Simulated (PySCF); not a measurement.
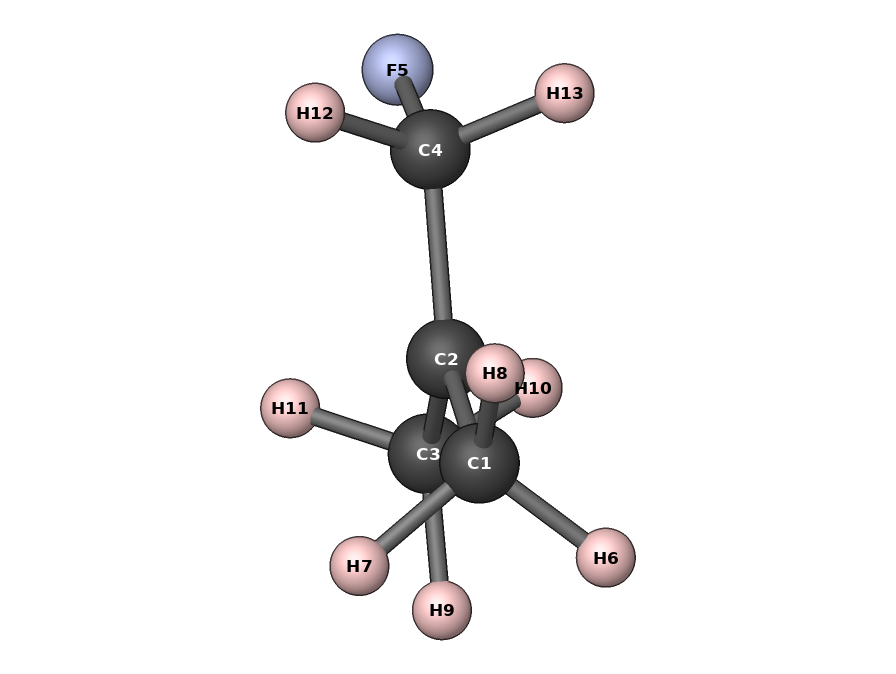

The questions are on isotropic NMR shieldings of the C atoms. State: charge +1, singlet. The computed structure is the end point of a PBE0-D3(BJ)/def2-SVP optimisation. No frequency run is at hand to confirm it as a minimum. Properties computed with GIAO PBE0/cc-pVTZ NMR shielding, non-relativistic, gas phase (PySCF 2.14.0).

Which C atom is the most shielded (lowest chemical shift)?

Answer. C1 (145.3 ppm).

Which C atom is the least shielded (highest chemical shift)?

Answer. C2 (−149.8 ppm).

How wide is the range of C shifts?

Answer. 295.1 ppm.

Give the isotropic NMR shieldings of the C atoms atom by atom.

```
atom  σ (ppm)
  C1    145.3
  C2   −149.8
  C3    140.4
  C4     88.2
```

Run time: the PBE0/cc-pVTZ NMR shielding run behind this (13 atoms in its input) needed 22 s (wall time) on one thread (processor not recorded).
